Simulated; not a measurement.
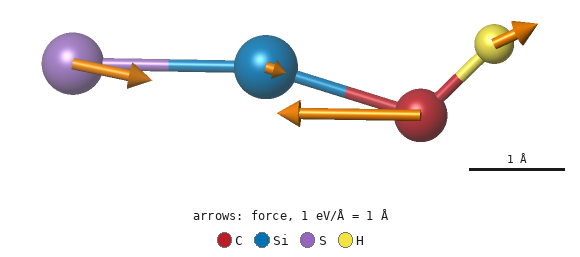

Starting geometry of CHSSi (charge −1) with the computed forces as orange arrows. Style: ball-and-stick. Shown at a tilt.

The run prepares the start of a later molecular dynamics calculation, from a guessed geometry.

Method: RKS LDA/def2-SVP.

Input
```yaml
crystal:
  periodic: [false, false, false]
  atoms:
    - { symbol: C, position_ang: [0.75577, 0.95195, 0.06208] }
    - { symbol: Si, position_ang: [-0.19796, -0.46183, -0.05277] }
    - { symbol: S, position_ang: [-0.8155, -2.3938, -0.30181] }
    - { symbol: H, position_ang: [0.25769, 1.90369, 0.2925] }
total_charge: -1
basis:
  gaussian: { orbitals: def2-SVP }
hamiltonian:
  xc: lda
relax:
  f_tol: 0.02
  max_steps: 40
output:
  orbitals: {}
```

Run as
```bash
dft run input.yaml --threads 1 --pin off --max-ram 2048MiB --backend cpu --events-out ev --progress --plain --runs-dir out
```

Q: What follows when this structure is relaxed?

A: It isn't relaxed: the largest force vector, on C1, is 1.52 eV/Å. The final displacements follow the starting forces only in part (cosine between the two patterns 0.30). Over 6 accepted moves (7 points after the start) the energy falls by 0.098 eV. The largest force component goes from 1.4 to 0.0023 eV/Å. The line search rejected the trial step at point 4 of the run, counted from 0. H4 moves most after the best rigid fit: 0.19 Å. By element the largest moves are H 0.19 Å, C 0.16 Å, Si 0.12 Å, S 0.10 Å. Among the contacts that change: C1–Si2 1.709 → 1.657 Å, Si2–S3 2.043 → 2.008 Å, C1–H4 1.099 → 1.103 Å. Bond angles that change, for instance: Si2–C1–H4 118.5° → 137.1°, C1–Si2–S3 163.5° → 157.5°.

Limits of the set-up: the basis has no diffuse functions, which an anion needs.

Cost: the LDA/def2-SVP relaxation behind this (4 atoms in its input) needed 25 s of wall time on one thread of Intel Xeon at 2.5 GHz (Skylake/Cascade Lake), with a peak memory of 0.12 GiB. The host was shared, so the time is rough. The program was a development build.
